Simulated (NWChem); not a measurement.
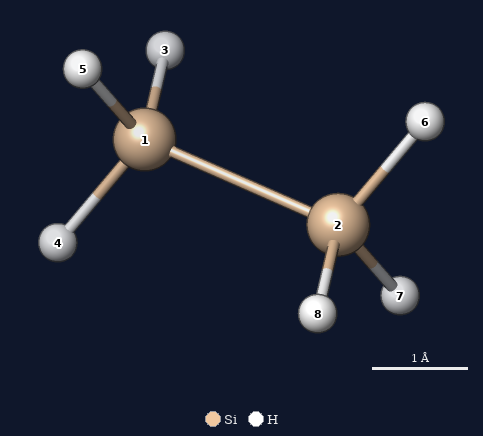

*The input geometry (ball-and-stick view, seen at a tilt; atoms are numbered from 1 in the order of the input).*

Bond lengths as drawn: H–Si 1.49 Å and Si–Si 2.34 Å.

## Si2H6: single-point calculation

System: Si2H6.
Method: B3LYP/6-311+G**, RKS, dispersion D2 (NWChem 7.3.0).

### Input file
```
start h6si2
title "H6Si2 energy"
memory total 2200 mb
charge 0

geometry units angstroms noautosym nocenter noautoz
Si      -0.352010       0.497310      -0.997940
Si       0.351990      -0.497290       0.997960
H        0.822390       0.955310      -1.787940
H       -1.124410      -0.476790      -1.814940
H       -1.219510       1.671210      -0.710940
H        1.127490       0.475710       1.813260
H        1.216590      -1.673390       0.710960
H       -0.822510      -0.952090       1.789560
end

basis spherical bse
* library 6-311+G**
end

dft
xc b3lyp
disp vdw 2
grid fine
convergence energy 1e-08
iterations 100
mulliken
print low
end

task dft
```

Machine: 1 thread of Intel Xeon @ 2.50GHz (Skylake/Cascade Lake), 16 GiB of memory available, shared host.

Launch command:
```bash
nwchem h6si2.nw > h6si2.out
```

### Log
```
Northwest Computational Chemistry Package (NWChem) 7.3.0
             --------------------------------------------------------

           Job information
           ---------------

    nwchem branch   = 7.3.0
    use scalapack   = T
    input           = h6si2.nw
    prefix          = h6si2.
    data base       = ./h6si2.db
    status          = startup
    nproc           =        1

           Memory information
           ------------------

    heap     =     72089596 doubles =      550.0 Mbytes
    stack    =     72089601 doubles =      550.0 Mbytes
    global   =    144179200 doubles =     1100.0 Mbytes (distinct from heap & stack)
    total    =    288358397 doubles =     2200.0 Mbytes
    verify   = yes
    hardfail = no

           Directory information
           ---------------------

  0 permanent = .
  0 scratch   = .

                                NWChem Input Module
                                -------------------

                                   H6Si2 energy
                                   ------------

 Scaling coordinates for geometry "geometry" by  1.889725989
 (inverse scale =  0.529177249)

                             Geometry "geometry" -> ""
                             -------------------------

 Output coordinates in angstroms (scale by  1.889725989 to convert to a.u.)

  No.       Tag          Charge          X              Y              Z
 ---- ---------------- ---------- -------------- -------------- --------------
    1 Si                  14.0000    -0.35201000     0.49731000    -0.99794000
    2 Si                  14.0000     0.35199000    -0.49729000     0.99796000
    3 H                    1.0000     0.82239000     0.95531000    -1.78794000
    4 H                    1.0000    -1.12441000    -0.47679000    -1.81494000
    5 H                    1.0000    -1.21951000     1.67121000    -0.71094000
    6 H                    1.0000     1.12749000     0.47571000     1.81326000
    7 H                    1.0000     1.21659000    -1.67339000     0.71096000
    8 H                    1.0000    -0.82251000    -0.95209000     1.78956000

      Atomic Mass
      -----------

      Si                27.976930
      H                  1.007825

 Effective nuclear repulsion energy (a.u.)      90.7730877349

            Nuclear Dipole moment (a.u.)
            ----------------------------
        X                 Y               Z
 ---------------- ---------------- ----------------
    -0.0004535342     0.0004535342     0.0004535342

            XYZ format geometry
            -------------------
     8
 geometry
 Si                   -0.35201000     0.49731000    -0.99794000
 Si                    0.35199000    -0.49729000     0.99796000
 H                     0.82239000     0.95531000    -1.78794000
 H                    -1.12441000    -0.47679000    -1.81494000
 H                    -1.21951000     1.67121000    -0.71094000
 H                     1.12749000     0.47571000     1.81326000
 H                     1.21659000    -1.67339000     0.71096000
 H                    -0.82251000    -0.95209000     1.78956000

 ==============================================================================
                                internuclear distances
 ------------------------------------------------------------------------------
       center one      |      center two      | atomic units |  angstroms
 ------------------------------------------------------------------------------
    2 Si               |   1 Si               |     4.41908  |     2.33847
    3 H                |   1 Si               |     2.81124  |     1.48764
    4 H                |   1 Si               |     2.81116  |     1.48760
    5 H                |   1 Si               |     2.81116  |     1.48760
    6 H                |   2 Si               |     2.81109  |     1.48756
    7 H                |   2 Si               |     2.81126  |     1.48765
    8 H                |   2 Si               |     2.81114  |     1.48759
 ------------------------------------------------------------------------------
                         number of included internuclear distances:          7
 ==============================================================================

 ==============================================================================
                                 internuclear angles
 ------------------------------------------------------------------------------
        center 1       |       center 2       |       center 3       |  degrees
 ------------------------------------------------------------------------------
    2 Si               |   1 Si               |   3 H                |   110.28
    2 Si               |   1 Si               |   4 H                |   110.28
    2 Si               |   1 Si               |   5 H                |   110.27
    3 H                |   1 Si               |   4 H                |   108.65
    3 H                |   1 Si               |   5 H                |   108.65
    4 H                |   1 Si               |   5 H                |   108.66
    1 Si               |   2 Si               |   6 H                |   110.28
    1 Si               |   2 Si               |   7 H                |   110.28
    1 Si               |   2 Si               |   8 H                |   110.27
    6 H                |   2 Si               |   7 H                |   108.65
    6 H                |   2 Si               |   8 H                |   108.66
    7 H                |   2 Si               |   8 H                |   108.65
 ------------------------------------------------------------------------------
                            number of included internuclear angles:         12
 ==============================================================================

 Summary of "ao basis" -> "" (spherical)
 ------------------------------------------------------------------------------
       Tag                 Description            Shells   Functions and Types
 ---------------- ------------------------------  ------  ---------------------
 *                         6-311+G**                  on all atoms

                                 NWChem DFT Module
                                 -----------------

                                   H6Si2 energy

                      Basis "ao basis" -> "ao basis" (spherical)
                      -----
  [basis functions not shown]

 Summary of "ao basis" -> "ao basis" (spherical)
 ------------------------------------------------------------------------------
       Tag                 Description            Shells   Functions and Types
 ---------------- ------------------------------  ------  ---------------------
 Si                        6-311+G**                14       30   7s6p1d
 H                         6-311+G**                 4        6   3s1p

  Caching 1-el integrals
   Time after variat. SCF:      0.5

     ---------------------------------------------
      Total Density - Mulliken Population Analysis
     ---------------------------------------------

    Atom       Charge   Shell Charges
 -----------   ------   -------------------------------------------------------
    1 Si  14    13.75   0.79  1.18  0.97  1.02  0.82  0.57  1.95  3.94  0.55  1.50  0.35  0.02  0.02  0.08
    2 Si  14    13.75   0.79  1.18  0.97  1.02  0.82  0.57  1.95  3.94  0.55  1.50  0.35  0.02  0.02  0.08
    3 H    1     1.08   0.23  0.56  0.28  0.01
    4 H    1     1.08   0.23  0.56  0.28  0.01
    5 H    1     1.08   0.23  0.56  0.28  0.01
    6 H    1     1.08   0.23  0.56  0.28  0.01
    7 H    1     1.08   0.23  0.56  0.28  0.01
    8 H    1     1.08   0.23  0.56  0.28  0.01
   Time prior to 1st pass:      0.5

           Memory utilization after 1st SCF pass:
           Heap Space remaining (MW):       36.43            36425564
          Stack Space remaining (MW):       72.09            72088860

   convergence    iter        energy       DeltaE   RMS-Dens  Diis-err    time
 ---------------- ----- ----------------- --------- --------- ---------  ------
 d= 0,ls=0.0,diis     1   -582.6135263896 -6.73D+02  3.43D-03  8.41D-01     2.8
 d= 0,ls=0.0,diis     2   -582.6402074264 -2.67D-02  1.94D-03  1.51D-02     4.8
 d= 0,ls=0.0,diis     3   -582.6415288454 -1.32D-03  7.30D-04  9.86D-03     7.0
 d= 0,ls=0.0,diis     4   -582.6429346671 -1.41D-03  4.68D-05  2.59D-05     9.2
 d= 0,ls=0.0,diis     5   -582.6429383756 -3.71D-06  9.44D-06  4.36D-07    11.3
 d= 0,ls=0.0,diis     6   -582.6429384533 -7.78D-08  1.37D-06  2.28D-08    13.4
 d= 0,ls=0.0,diis     7   -582.6429384568 -3.49D-09  3.15D-07  6.96D-10    15.6

         Total DFT energy =     -582.642938456808
      One electron energy =     -986.816659804395
           Coulomb energy =      357.505285519931
    Exchange-Corr. energy =      -44.100193939021
 Nuclear repulsion energy =       90.773087734890

    Dispersion correction =       -0.004457968213

 Numeric. integr. density =       34.000000253513

     Total iterative time =     15.0s

     ---------------------------------------------
      Total Density - Mulliken Population Analysis
     ---------------------------------------------

    Atom       Charge   Shell Charges
 -----------   ------   -------------------------------------------------------
    1 Si  14    13.68   0.79  1.18  0.95  1.04  0.84  0.51  1.98  3.89  0.68  1.48  0.20  0.01  0.02  0.10
    2 Si  14    13.68   0.79  1.18  0.95  1.04  0.84  0.51  1.98  3.89  0.68  1.48  0.20  0.01  0.02  0.10
    3 H    1     1.11   0.25  0.57  0.27  0.01
    4 H    1     1.11   0.25  0.57  0.27  0.01
    5 H    1     1.11   0.25  0.57  0.27  0.01
    6 H    1     1.11   0.25  0.57  0.27  0.01
    7 H    1     1.11   0.25  0.57  0.27  0.01
    8 H    1     1.11   0.25  0.57  0.27  0.01

     -------------------------------------------
      Total Density - Lowdin Population Analysis
     -------------------------------------------

    Atom       Charge   Shell Charges
 -----------   ------   -------------------------------------------------------
    1 Si  14    13.73   0.90  1.08  0.94  1.01  0.55  0.38  2.17  3.52  0.85  1.32  0.60  0.09  0.17  0.13
    2 Si  14    13.73   0.90  1.08  0.94  1.01  0.55  0.38  2.17  3.52  0.85  1.32  0.60  0.09  0.17  0.13
    3 H    1     1.09   0.26  0.51  0.29  0.03
    4 H    1     1.09   0.26  0.51  0.29  0.03
    5 H    1     1.09   0.26  0.51  0.29  0.03
    6 H    1     1.09   0.26  0.51  0.29  0.03
    7 H    1     1.09   0.26  0.51  0.29  0.03
    8 H    1     1.09   0.26  0.51  0.29  0.03

 Task  times  cpu:       15.6s     wall:       15.6s
 Total times  cpu:       15.6s     wall:       15.6s
```

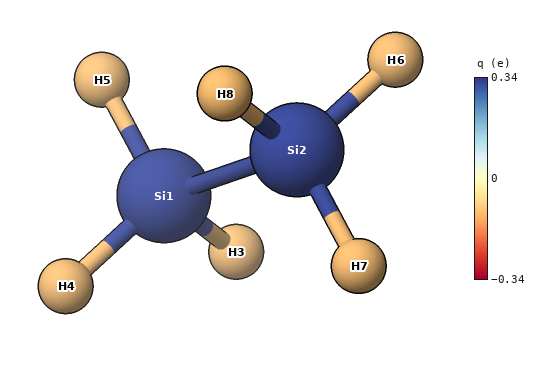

*Mulliken charges, as the colour of each atom (ball-and-stick view, seen at a tilt; atoms are numbered from 1 in the order of the input).*

By element: Si +0.32 and H −0.11 e.

### Key numbers

```tsv
quantity	value
outcome	converged
total energy	−582.642938 hartree
dispersion energy	−0.004458 hartree
wall time	16 s
peak memory	0.12 GiB
```
